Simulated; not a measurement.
# TaHBr2: from a guess to a relaxed structure, part 2 of 3

The task: take a trial cell of TaHBr2 to zero force and stress.

DFT PBE, scalar-relativistic, plane waves, PAW.

### Step 4. Rough relaxation on the coarse mesh

Input file input.yaml:

```yaml
crystal:
  lattice:
    - [4.57023477, 0.0, 0.0]
    - [0.0, 4.57023477, 0.0]
    - [0.0, 0.0, 4.48287501]
  atoms:
    - { symbol: Ta, position: [0.0, 0.0, 0.0], spin: 1.0 }
    - { symbol: H, position: [0.5, 0.5, 0.0] }
    - { symbol: Br, position: [0.0, 0.5, 0.5] }
    - { symbol: Br, position: [0.5, 0.0, 0.5] }
basis:
  ecutwfc: 420
kpoints:
  mp_grid: { grid: [4, 4, 4] }
hamiltonian:
  xc: pbe
scf:
  occupations: { method: gaussian, width: 0.1 }
  lower_state_search: "off"
output:
  forces: true
  stress: true
  eigenvalues: true
  populations: true
magnetization:
  spin_polarized: true
relax:
  adjacent_minimum: "off"
  f_tol: 0.04
  max_steps: 70
  cell: { stress_tol: 0.4 }
```

Started as:

```bash
dft run input.yaml --threads 1 --pin off --max-ram 2560MiB --backend cpu --events-out ev --progress --plain --runs-dir out
```

Log:

```text
Warning: RAYON_NUM_THREADS=1 ignored (pool sized by the plan → 1); use --threads N
Engine: dft, aarch64-unknown-linux-gnu
Pseudopotentials: kind: paw
Pseudopotential: Ta, paw, valence charge 13, recommended cutoff 420 eV (normal), Ta.paw
Pseudopotential: H, paw, valence charge 1, recommended cutoff 420 eV (normal), H.paw
Pseudopotential: Br, paw, valence charge 7, recommended cutoff 420 eV (normal), Br.paw
Functional definition: PBE
  parameter kappa = 0.804
  parameter beta = 0.06672455060314922
  exchange = pbe_x(kappa = kappa, mu = beta*pi^2/3)
  correlation = pbe_c(beta = beta)
Crystal: 4 atoms, lattice volume = 93.634 Å³
Basis set: ecut = 420 eV, 1839 PW (Γ), exchange–correlation on 64×64×60 points (8 copies of the dense FFT grid, shifted against one another)
Bands: 19, of which v1, the nominal top of the filled ones, is band 14 counted from 1 (13 counted from 0)
Symmetry: 16 space group operations
Space group: P4/mmm (ITA 123), of the structure as read, at distance tolerance 4.5e-5 Å
Magnetic group: BNS 123.339 (UNI 999), of the structure as read, at distance tolerance 4.5e-5 Å
k-points: 18 of 64
Non-local potential: Ta, projectors of the file, l = 0: 3, l = 1: 2, l = 2: 2, l = 3: 1
Non-local potential: H, projectors of the file, l = 0: 2, l = 1: 1
Non-local potential: Br, projectors of the file, l = 0: 2, l = 1: 2, l = 2: 2
PAW form: soft (Blöchl's): semilocal exchange-correlation on the pseudo side does not see the compensation charge
PAW one-centre angular grid: Ta, 590 points (default); XC on 64 Gauss nodes
PAW one-centre angular grid: H, 110 points (default); XC on 64 Gauss nodes
PAW one-centre angular grid: Br, 110 points (default); XC on 64 Gauss nodes
Starting moments: Σ|m| = 1 μB on 1 of 4 sites
Initial wavefunctions: pseudopotential atomic-orbital guess
Functional: x = pbe(κ = 0.804, μ = 0.2195149727645171), c = pbe(β = 0.06672455060314922)
SCF iter   1: F=—  HF=-15511.232592 eV  |F-HF|=—  |Δ(HF+E_count)|=         —  Δρ=5.01e-2 (↑5.01e-2 ↓4.43e-2)  dr2=2.23e1  dr2_m=1.31e-1  M=1.336 μB ∫|m|=1.632 μB  β_m=1.00  ethr=3.10e-3  ⟨swp⟩=5.9  Hψ=3339  notcnv=0
preconditioner: auto → Kerker (q_TF=auto, 2.231 Å⁻¹)  [metal: Δε(μ)=0.014 eV  Ē_g=5.485 eV  σ=0.100 eV  W_gap=0.08  n_scr=18 (ndim 8)  ℏωp=17.2 eV  f_vac=0.000  D(μ)=5.40/eV (n_scr^D=56)]
spin=Collinear: Kerker preconditioning applied to the charge; magnetization (m = ρ↑ − ρ↓) channel mixes plain (no charge-response kernel on spin).
SCF iter   2: F=—  HF=-15509.665541 eV  |F-HF|=—  |Δ(HF+E_count)|=    1.57e0  Δρ=1.72e-2 (↑1.21e-2 ↓1.72e-2)  dr2=1.14e0  dr2_m=4.55e-2  M=1.785 μB ∫|m|=2.085 μB  β_m=1.00  ethr=3.10e-3  ⟨swp⟩=3.3  Hψ=1681  notcnv=0  defer=8
SCF iter   3: F=—  HF=-15509.662812 eV  |F-HF|=—  |Δ(HF+E_count)|=   2.73e-3  Δρ=1.09e-2 (↑9.10e-3 ↓1.09e-2)  dr2=3.94e-1  dr2_m=2.96e-2  M=1.915 μB ∫|m|=2.593 μB  β_m=1.00  ethr=3.10e-3  ⟨swp⟩=1.7  Hψ=975  notcnv=0  defer=12
SCF iter   4: F=—  HF=-15509.648704 eV  |F-HF|=—  |Δ(HF+E_count)|=   1.41e-2  Δρ=9.70e-3 (↑9.70e-3 ↓4.21e-3)  dr2=9.54e-2  dr2_m=2.68e-2  M=1.968 μB ∫|m|=3.018 μB  β_m=1.00  ethr=1.41e-3  ⟨swp⟩=2.1  Hψ=1023  notcnv=0  defer=19
SCF iter   5: F=—  HF=-15509.695827 eV  |F-HF|=—  |Δ(HF+E_count)|=   4.71e-2  Δρ=3.08e-3 (↑3.08e-3 ↓2.82e-3)  dr2=1.89e-2  dr2_m=5.15e-3  M=1.978 μB ∫|m|=3.139 μB  β_m=0.30  ethr=3.41e-4  ⟨swp⟩=2.2  Hψ=1197  notcnv=0  defer=23
Mixer restart at iter 5: flushing history
spin-set hold released at iteration 5 (site moments contracting): the magnetisation degrees of freedom join the quasi-Newton model from the next iteration; the mixer history was flushed
SCF iter   6: F=—  HF=-15509.703569 eV  |F-HF|=—  |Δ(HF+E_count)|=   7.74e-3  Δρ=3.15e-3 (↑3.15e-3 ↓2.22e-3)  dr2=4.63e-3  dr2_m=5.29e-3  M=1.980 μB ∫|m|=3.208 μB  β_m=0.61  ethr=6.76e-5  ⟨swp⟩=1.2  Hψ=748  notcnv=0  defer=23
SCF iter   7: F=—  HF=-15509.720390 eV  |F-HF|=—  |Δ(HF+E_count)|=   1.68e-2  Δρ=2.94e-3 (↑2.94e-3 ↓1.48e-3)  dr2=4.83e-3  dr2_m=3.94e-3  M=1.984 μB ∫|m|=3.321 μB  β_m=0.81  ethr=1.65e-5  ⟨swp⟩=2.1  Hψ=944  notcnv=0  defer=23
SCF iter   8: F=—  HF=-15509.733004 eV  |F-HF|=—  |Δ(HF+E_count)|=   1.26e-2  Δρ=1.79e-3 (↑1.79e-3 ↓5.89e-4)  dr2=4.29e-3  dr2_m=1.13e-3  M=1.987 μB ∫|m|=3.437 μB  β_m=0.90  ethr=1.65e-5  ⟨swp⟩=2.1  Hψ=1048  notcnv=0  defer=23
SCF iter   9: F=—  HF=-15509.736381 eV  |F-HF|=—  |Δ(HF+E_count)|=   3.38e-3  Δρ=4.52e-4 (↑4.52e-4 ↓1.67e-4)  dr2=6.24e-4  dr2_m=5.42e-5  M=1.990 μB ∫|m|=3.499 μB  β_m=0.95  ethr=1.53e-5  ⟨swp⟩=2.0  Hψ=1051  notcnv=0  defer=24
SCF iter  10: F=—  HF=-15509.736466 eV  |F-HF|=—  |Δ(HF+E_count)|=   8.48e-5  Δρ=6.30e-5 (↑5.14e-5 ↓6.30e-5)  dr2=6.74e-6  dr2_m=1.51e-6  M=1.990 μB ∫|m|=3.505 μB  β_m=0.98  ethr=2.23e-6  ⟨swp⟩=2.0  Hψ=930  notcnv=0  defer=24
SCF iter  11: F=—  HF=-15509.736476 eV  |F-HF|=—  |Δ(HF+E_count)|=   1.03e-5  Δρ=3.56e-5 (↑3.56e-5 ↓1.38e-5)  dr2=3.30e-6  dr2_m=3.15e-7  M=1.990 μB ∫|m|=3.507 μB  β_m=0.99  ethr=2.41e-8  ⟨swp⟩=2.2  Hψ=1089  notcnv=0  defer=24
SCF iter  12: F=—  HF=-15509.736477 eV  |F-HF|=—  |Δ(HF+E_count)|=   1.05e-6  Δρ=7.72e-6 (↑4.50e-6 ↓7.72e-6)  dr2=2.84e-7  dr2_m=1.19e-8  M=1.990 μB ∫|m|=3.508 μB  β_m=0.99  ethr=1.18e-8  ⟨swp⟩=2.1  Hψ=953  notcnv=0  defer=24
iter 13 did not close the SCF: its close was put off until two iterations running show no level that it waits for move by more than its bar (scf_convergence_deferred on its scf_iter line)
SCF iter  13: F=-15509.736477 eV  HF=-15509.736477 eV  |F-HF|=1.11e-8  |Δ(HF+E_count)|=   1.95e-7  Δρ=3.44e-6 (↑3.44e-6 ↓2.10e-6)  dr2=5.52e-8  dr2_m=8.18e-10  M=1.990 μB ∫|m|=3.508 μB  β_m=1.00  ethr=3.57e-10  ⟨swp⟩=8.6  Hψ=3193  notcnv=0
iter 14 did not close the SCF: its close was put off until two iterations running show no level that it waits for move by more than its bar (scf_convergence_deferred on its scf_iter line)
SCF iter  14: F=-15509.736477 eV  HF=-15509.736477 eV  |F-HF|=3.97e-10  |Δ(HF+E_count)|=   7.00e-9  Δρ=6.20e-7 (↑5.92e-7 ↓6.20e-7)  dr2=2.93e-9  dr2_m=4.51e-11  M=1.990 μB ∫|m|=3.508 μB  β_m=1.00  ethr=1.97e-10  ⟨swp⟩=2.0  Hψ=2127  notcnv=0
SCF iter  15: F=-15509.736477 eV  HF=-15509.736477 eV  |F-HF|=1.27e-11  |Δ(HF+E_count)|=   1.00e-9  Δρ=1.95e-7 (↑1.80e-7 ↓1.95e-7)  dr2=2.20e-10  dr2_m=4.87e-12  M=1.990 μB ∫|m|=3.508 μB  ethr=1.05e-11  ⟨swp⟩=1.2  Hψ=1741  notcnv=0
SCF 1 converged in 15 iterations: F = -15509.736477 eV  dr2 = 2.20e-10
relax step   1: F+E_penalty+E_count = -15509.73647708 eV  Δ(F+E_penalty+E_count) = +0.000e0 eV  max|allowed force component| = 6.656e-30 eV/Å  Δτ_max = 0.0000 Å  P = -7.271 GPa  Ω = 93.634 Å³  (15 SCF iters, dr2 threshold 1.00e-7 eV, accepted)
[... from here on, the SCF cycles and remarks between the steps are left out ...]
relax step   2: F+E_penalty+E_count = -15510.15698539 eV  Δ(F+E_penalty+E_count) = -4.205e-1 eV  max|allowed force component| = 3.550e-30 eV/Å  Δτ_max = 0.0000 Å  P = -5.885 GPa  Ω = 87.261 Å³  energy of the carried Pulay correction = +1.670e-3 eV  (8 SCF iters, dr2 threshold 4.00e-7 eV, accepted)
relax step   3: F+E_penalty+E_count = -15510.47615640 eV  Δ(F+E_penalty+E_count) = -3.192e-1 eV  max|allowed force component| = 5.571e-30 eV/Å  Δτ_max = 0.0000 Å  P = -3.754 GPa  Ω = 81.572 Å³  energy of the carried Pulay correction = +3.265e-3 eV  (8 SCF iters, dr2 threshold 4.00e-7 eV, accepted)
relax step   4: F+E_penalty+E_count = -15510.72749985 eV  Δ(F+E_penalty+E_count) = -2.513e-1 eV  max|allowed force component| = 1.134e-30 eV/Å  Δτ_max = 0.0000 Å  P = -2.106 GPa  Ω = 77.253 Å³  energy of the carried Pulay correction = +4.546e-3 eV  (8 SCF iters, dr2 threshold 4.00e-7 eV, accepted)
relax step   5: F+E_penalty+E_count = -15511.03728509 eV  Δ(F+E_penalty+E_count) = -3.098e-1 eV  max|allowed force component| = 3.155e-30 eV/Å  Δτ_max = 0.0000 Å  P = -0.736 GPa  Ω = 74.398 Å³  energy of the carried Pulay correction = +5.428e-3 eV  (8 SCF iters, dr2 threshold 4.00e-7 eV, accepted)
relax step   6: F+E_penalty+E_count = -15511.26146376 eV  Δ(F+E_penalty+E_count) = -2.242e-1 eV  max|allowed force component| = 1.307e-30 eV/Å  Δτ_max = 0.0000 Å  P = +1.033 GPa  Ω = 72.550 Å³  energy of the carried Pulay correction = +6.014e-3 eV  (8 SCF iters, dr2 threshold 4.00e-7 eV, accepted)
relax step   7: F+E_penalty+E_count = -15511.30217569 eV  Δ(F+E_penalty+E_count) = -4.071e-2 eV  max|allowed force component| = 1.735e-29 eV/Å  Δτ_max = 0.0000 Å  P = -2.379 GPa  Ω = 77.355 Å³  energy of the carried Pulay correction = +4.507e-3 eV  (9 SCF iters, dr2 threshold 4.00e-7 eV, accepted)
relax step   8: F+E_penalty+E_count = -15511.22674066 eV  Δ(F+E_penalty+E_count) = +7.544e-2 eV  max|allowed force component| = 3.747e-30 eV/Å  Δτ_max = 0.0000 Å  P = +4.194 GPa  Ω = 69.752 Å³  energy of the carried Pulay correction = +6.927e-3 eV  (10 SCF iters, dr2 threshold 4.00e-7 eV, rejected (line search))
relax step   9: F+E_penalty+E_count = -15511.33301973 eV  Δ(F+E_penalty+E_count) = -3.084e-2 eV  max|allowed force component| = 1.006e-29 eV/Å  Δτ_max = 0.0000 Å  P = -0.167 GPa  Ω = 73.491 Å³  energy of the carried Pulay correction = +5.710e-3 eV  (10 SCF iters, accepted)
relax step  10: F+E_penalty+E_count = -15511.31696254 eV  Δ(F+E_penalty+E_count) = +1.606e-2 eV  max|allowed force component| = 1.331e-30 eV/Å  Δτ_max = 0.0000 Å  P = +1.001 GPa  Ω = 72.163 Å³  energy of the carried Pulay correction = +6.136e-3 eV  (12 SCF iters, dr2 threshold 4.00e-7 eV, rejected (line search))
relax step  11: F+E_penalty+E_count = -15511.33725275 eV  Δ(F+E_penalty+E_count) = -4.233e-3 eV  max|allowed force component| = 1.134e-30 eV/Å  Δτ_max = 0.0000 Å  P = -0.034 GPa  Ω = 73.407 Å³  energy of the carried Pulay correction = +5.737e-3 eV  (12 SCF iters, accepted)
relax step  12: F+E_penalty+E_count = -15511.33615462 eV  Δ(F+E_penalty+E_count) = +1.098e-3 eV  max|allowed force component| = 1.109e-30 eV/Å  Δτ_max = 0.0000 Å  P = -0.051 GPa  Ω = 73.407 Å³  stress off target by 7.51e-2 GPa  SCF on the basis re-selected at this cell (its energy is not comparable with the rows above)  (4 SCF iters)
basis re-selected at this cell: Δ(F+E_penalty+E_count) = +1.098e-3 eV, ΔP = -0.017 GPa vs the last step (what re-selecting the basis moved, of the pressure what is left beyond the Pulay correction that the steps carried, after the strain that the cell walked since its last selection, with what the two solves' SCF thresholds leave and, on support functions, any second-order correction that the steps lacked; it is no measure of the basis error at this ecutwfc). The dense FFT grid was sized anew with the basis: this SCF ran on 32×32×24 points, the steps before it on 32×32×30, so part of this shift can come from that change (see relax.cell in the input reference). This SCF's stress stands 7.51e-2 GPa from its target on what of the cell is left free (relax.cell.stress_tol is 4.00e-1 GPa) and its largest allowed force component is 1.11e-30 eV/Å (relax.f_tol is 4.00e-2 eV/Å): within both
SCF converged after 4 iterations
Magnetization: 0.6618 μB (14.3309 up, 13.6691 down)
Absolute magnetization: 2.3857 μB (∫|ρ↑−ρ↓|, with the PAW one-centre terms)
Spin contamination: 0.8834 ħ² per cell (⟨S²⟩ above its minimum at these occupations)
Per-site moments (μB) at R_I (Å): [(1.0691754208681428, 1.1876195194567423), (-0.716470013449346, 1.1876195194567423), (-0.052996386626614045, 1.1876195194567423), (-0.05299638662661398, 1.1876195194567423)]
Free energy (F): -15511.336155 eV
Harris-Foulkes:  -15511.336155 eV  (|F-HF|=6.06e-9)
Internal energy: -15511.321899 eV  (E = F + TS)
E sigma→0 (E₀):  -15511.329027 eV
Entropy (-TS):   -0.014255 eV (-3.564 meV/atom)
Fermi energy:    9.699947 eV
--- Per-component energies (eV) ---
  E_band       = -208.858347
  E_kinetic    = 644.868128
  E_local      = -1344.255747  (includes V_loc(G=0)·N_el)
  E_nonlocal   = 156.013640
  E_hartree    = 445.309060
  E_xc         = -753.987972
  E_vxc        = -419.960327  (∫ρ·V_xc dr)
  E_paw        = -12890.177146  (= ΣΔE_a)
  E_vpaw       = -136.141702  (= ΣTr[D̂ρ^β])
  E_aug_tail   = -0.000815  (compensation charges beyond the density's cutoff)
  E_ewald      = -1769.091047
  E_smearing   = -0.014255  (= −TS)
  E_closure    = 0.000000  (closes the sum)
  Σ components = -15511.336155   (vs F -15511.336155, Δ=0.00e0)
--- Forces (eV/Å), atoms counted from 1 ---
  atom   1  Ta    -0.00000000     0.00000000     0.00000000
  atom   2  H      0.00000000    -0.00000000     0.00000000
  atom   3  Br     0.00000000    -0.00000000     0.00000000
  atom   4  Br     0.00000000    -0.00000000     0.00000000
  max |Σ_I F_I| component: 1.87e-30 eV/Å
--- Stress (GPa, compression-positive) ---
       -0.039176       0.000000       0.000000
        0.000000      -0.039176       0.000000
        0.000000       0.000000      -0.075095
  P = ⅓ Tr σ = -0.0511 GPa (-0.511 kbar)
--- Band table (eV; the first three rows and the last of 36) ---
  k-point 0 ↑: bands = ["-59.5647", "-26.2318", "-26.2318", "-25.8265", "-7.7195", "-6.5675", "3.5008", "3.5008", "6.4121", "6.5812", "6.5812", "6.9362", "7.7618", "8.4061", "9.0239", "10.0001", "10.1004", "10.1004", "10.5676"]
  k-point 1 ↑: bands = ["-59.5599", "-26.2182", "-26.2182", "-25.9498", "-7.2780", "-6.2111", "3.2856", "3.2856", "3.6569", "4.9306", "6.7143", "6.7143", "8.2832", "8.7934", "10.6490", "10.9130", "10.9130", "11.6965", "12.1424"]
  k-point 2 ↑: bands = ["-59.5551", "-26.2046", "-26.2046", "-26.0705", "-6.7470", "-5.7891", "1.7579", "3.0347", "3.0347", "3.1937", "7.0302", "7.0302", "9.2660", "11.7958", "12.3651", "12.3656", "12.3872", "12.8405", "12.8405"]
  k-point 17 ↓: bands = ["-59.0458", "-25.5230", "-25.4087", "-25.4087", "-6.4396", "-6.4396", "3.2301", "3.4658", "3.4658", "4.4929", "6.1719", "6.7976", "8.0564", "9.1410", "9.7374", "9.7374", "9.8024", "11.2619", "14.1410"]
--- Relaxed structure (11 steps of the walk, 9 accepted, 1 SCFs on fresh bases) ---
  F+E_penalty+E_count = -15511.33615462 eV   max|allowed force component| = 1.109e-30 eV/Å   (the final SCF, on the basis selected at the relaxed cell)
  cell:  # Å, volume = 73.4074 Å³
    - [4.762910391334789, -2.5198680375737727e-33, 0.0]
    - [-2.5198680375737727e-33, 4.762910391334789, 0.0]
    - [0.0, 0.0, 3.2358980885428084]
  atoms:
    - { symbol: Ta, position: [-2.5823538343645676e-36, -9.182274092312258e-37, 0.0] }
    - { symbol: H, position: [0.5, 0.5, 0.0] }
    - { symbol: Br, position: [-8.096862420896043e-36, 0.5, 0.5] }
    - { symbol: Br, position: [0.5, -4.243908193925652e-37, 0.5] }
--- Löwdin populations: 4 sites ---
  site symbol       q [e]    m [muB]
     0     Ta     12.6013     1.5372
     1      H      1.1075    -0.8165
     2     Br      7.0527    -0.0502
     3     Br      7.0527    -0.0502
  spilling = 0.006634 (of n_electrons = 28.000000)
```

Wall time 64 s (1 thread of Arm Neoverse V1, shared host); peak memory 0.36 GiB.

Step by step:

```
step  E - E(step 1) (eV/cell)  largest force component (eV/Å)  pressure (GPa)  volume (Å³)
   1                   0.0000                          0.0000           -7.27        93.63
   2                  -0.4205                          0.0000           -5.88        87.26
   3                  -0.7397                          0.0000           -3.75        81.57
   4                  -0.9910                          0.0000           -2.11        77.25
   5                  -1.3008                          0.0000           -0.74        74.40
   6                  -1.5250                          0.0000            1.03        72.55
   7                  -1.5657                          0.0000           -2.38        77.35
   8                  -1.4903                          0.0000            4.19        69.75
   9                  -1.5965                          0.0000           -0.17        73.49
  10                  -1.5805                          0.0000            1.00        72.16
  11                  -1.6008                          0.0000           -0.03        73.41
  12                  -1.5997                          0.0000           -0.05        73.41
```

Step 1 is the start. Step 12 repeats the geometry before it on a plane-wave basis chosen anew for that cell, so its energy need not be comparable with the rows above. Steps 8, 10 were tried and not accepted.

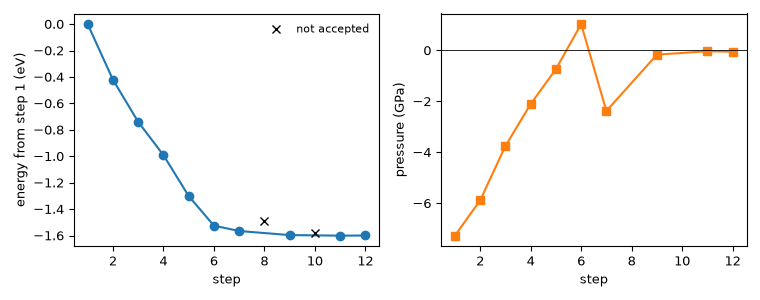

Energy and pressure along the relaxation.

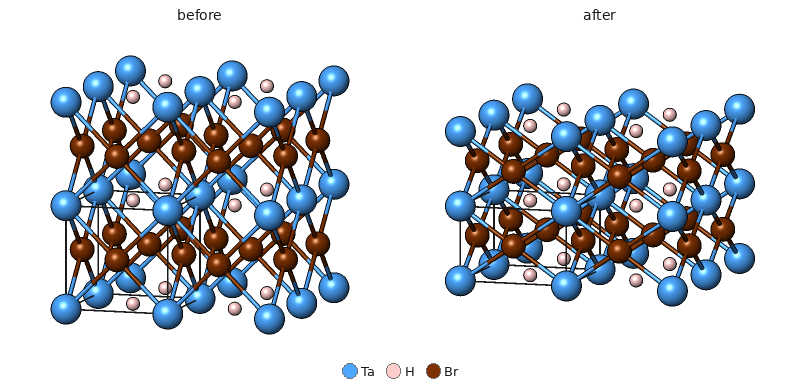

Before and after, at one scale.

|  | before | after | change |
| --- | --- | --- | --- |
| a (Å) | 4.570 | 4.763 | +4.2 % |
| b (Å) | 4.570 | 4.763 | +4.2 % |
| c (Å) | 4.483 | 3.236 | -27.8 % |
| volume (Å³/atom) | 23.41 | 18.35 | -21.6 % |
| shortest distance (Å) | 3.201 | 2.879 | -10.1 % |
| space group (0.01 Å) | P4/mmm | P4/mmm | same |

Forces and stress were held to the start's 16 operations: a distortion of lower symmetry was not tested.

Per atom:

```
atom  moment in the atom's sphere (μB)  Löwdin electrons
 Ta1                              1.07             12.60
  H2                             -0.72              1.11
 Br3                             -0.05              7.05
 Br4                             -0.05              7.05
```

The Löwdin counts miss 0.19 of the 28 electrons, which the atomic orbitals do not span, so they are no charges.

### Step 5. Another rough relaxation

The end of the coarse run is made exact in the group found at a tolerance of 0.06 Å and reduced to its primitive cell.

Input file input.yaml:

```yaml
crystal:
  lattice:
    - [4.7629103913, 0.0, 0.0]
    - [0.0, 4.7629103913, 0.0]
    - [0.0, 0.0, 3.2358980885]
  atoms:
    - { symbol: Ta, position: [0.0, 0.0, 0.0], spin: 1.18 }
    - { symbol: H, position: [0.5, 0.5, 0.0], spin: -0.79 }
    - { symbol: Br, position: [0.0, 0.5, 0.5] }
    - { symbol: Br, position: [0.5, 0.0, 0.5] }
basis:
  ecutwfc: 420
kpoints:
  mp_grid: { grid: [4, 4, 6] }
hamiltonian:
  xc: pbe
scf:
  occupations: { method: gaussian, width: 0.1 }
  lower_state_search: "off"
output:
  forces: true
  stress: true
  eigenvalues: true
  populations: true
magnetization:
  spin_polarized: true
relax:
  adjacent_minimum: "off"
  f_tol: 0.04
  max_steps: 70
  cell: { stress_tol: 0.4 }
```

Started as:

```bash
dft run input.yaml --threads 1 --pin off --max-ram 2560MiB --backend cpu --events-out ev --progress --plain --runs-dir out
```

Log, cut to the lines that bear on the results:

```text
[...]
relax step   4: F+E_penalty+E_count = -15511.38430328 eV  Δ(F+E_penalty+E_count) = -4.914e-5 eV  max|allowed force component| = 7.001e-30 eV/Å  Δτ_max = 0.0000 Å  P = -0.001 GPa  Ω = 73.467 Å³  stress off target by 2.89e-2 GPa  SCF on the basis re-selected at this cell (its energy is not [...]
SCF converged after 3 iterations
Magnetization: 0.7497 μB (14.3748 up, 13.6252 down)
[...]
  atoms:
    - { symbol: Ta, position: [-2.961620322656825e-37, 9.872067742189416e-39, 0.0] }
    - { symbol: H, position: [0.5, 0.5, 0.0] }
    - { symbol: Br, position: [1.776972193594095e-37, 0.5, 0.5] }
    - { symbol: Br, position: [0.5, 9.872067742189416e-39, 0.5] }
--- Löwdin populations: 4 sites ---
  site symbol       q [e]    m [muB]
     0     Ta     12.5874     1.5991
     1      H      1.1120    -0.8133
     2     Br      7.0550    -0.0474
     3     Br      7.0550    -0.0474
  spilling = 0.006808 (of n_electrons = 28.000000)
```

It took 22 s on 1 thread of Arm Neoverse V1, shared host; peak memory 0.36 GiB.

Per atom:

```
atom  moment in the atom's sphere (μB)  Löwdin electrons
 Ta1                              1.10             12.59
  H2                             -0.71              1.11
 Br3                             -0.05              7.05
 Br4                             -0.05              7.05
```

The Löwdin counts miss 0.19 of the 28 electrons, which the atomic orbitals do not span, so they are no charges.

(Part 2 of 3 ends here.)
